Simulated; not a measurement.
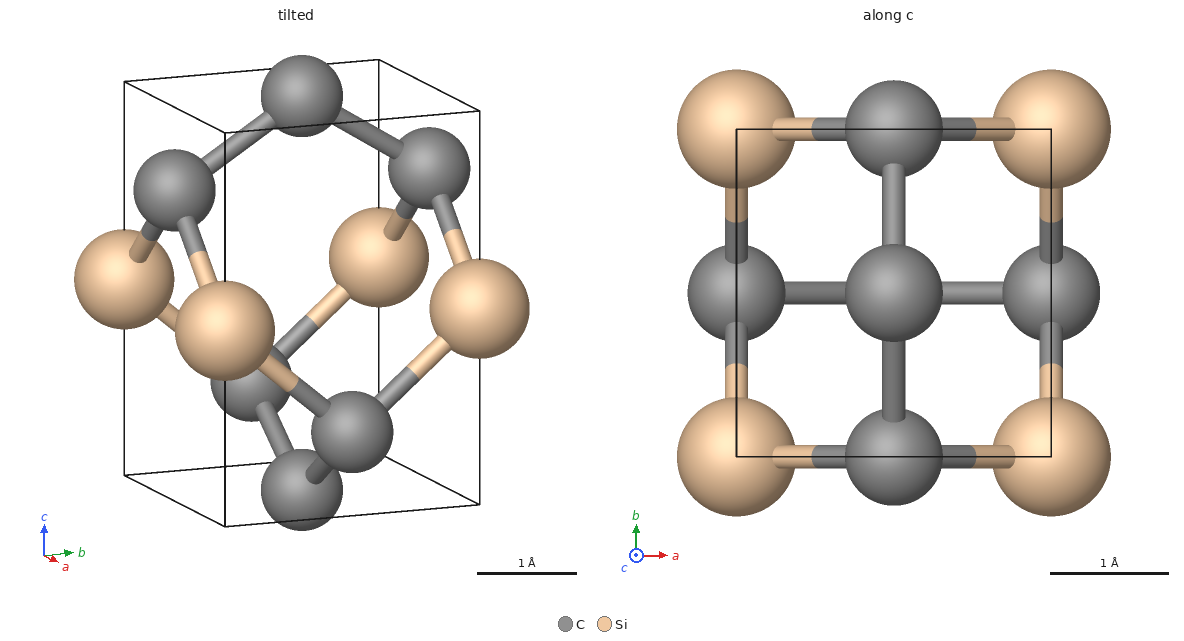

Structure drawing (ball-and-stick), viewed slightly off an axis and along the c axis. One conventional unit cell is framed, with atoms on its boundary repeated.

SiC$_{3}$, space group Pmm2 (No. 25), a = 2.687 Å, b = 2.796 Å, c = 4.090 Å, α = 90.00°, β = 90.00°, γ = 90.00°. Origin of the cell: a structure type filled with these elements by a generator (whether the compound takes this form wasn't checked). The cell was then strained or its atoms displaced on purpose. An electronic-structure calculation with the program was run on it.

This one geometry was computed with an electronic-structure code (DFT, plane waves, PAW) at three levels of theory: PBE, HSE06 and r2SCAN. It was relaxed with r2SCAN and then strained.

**Which level gives the highest pressure at this volume, and what does that say about its equilibrium volume?**

Highest: PBE (15.3 GPa), which points to the largest equilibrium volume. Lowest, with the smallest volume: HSE06 (8.9 GPa). Levels within 0.5 GPa of each other can't be told apart.

**How does the band gap change with the level of theory?**

PBE: a gap of 0.85 eV, indirect; r2SCAN: a gap of 1.12 eV, indirect; HSE06: a gap of 1.84 eV, indirect.

**Collect the results in a table.**

| level | cutoff (eV) | k-mesh of the run's cell | gap (eV) | pressure (GPa) |
| --- | --- | --- | --- | --- |
| PBE | 420 | 10×10×6 | 0.85 | 15.3 |
| HSE06 | 420 | 6×6×4 | 1.84 | 8.9 |
| r2SCAN | 500 | 10×10×6 | 1.12 | 12.2 |

Gaps are taken on the k-mesh, the band path or extra points of each run.

Wall-clock times with 4 atoms in the input: PBE single point, 2.1 s; r2SCAN single point, 4.4 s; HSE06 single point, 19 s. They ran on 4 threads (processor not recorded). This isn't a like-for-like benchmark. The program was a development build.
